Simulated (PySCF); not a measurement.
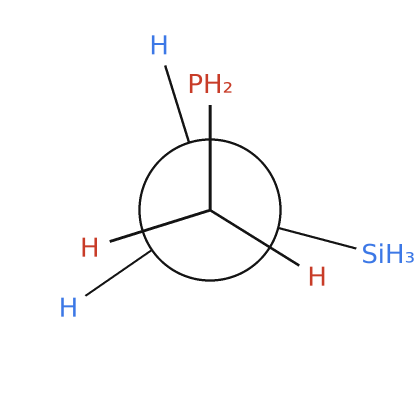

A Newman projection along the Ge–C bond, germanium in front; angles are drawn as computed, but eclipsed bonds slightly apart. Geometry: a frame of a GFN2-xTB molecular-dynamics simulation, not a minimum.

**Which molecule is it?**

CH9GePSi, [SiH3][CH2][GeH2][PH2]

**What is the torsion angle from the front PH2 to the back SiH3? The sign is positive where the front bond must turn clockwise to cover the back bond.**

119°, anticlinal. The conformation about this bond is eclipsed.

Cost: the PBE0/pcSseg-1 NMR shielding run behind this (13 atoms in its input) took 42 s on one thread (processor not recorded).
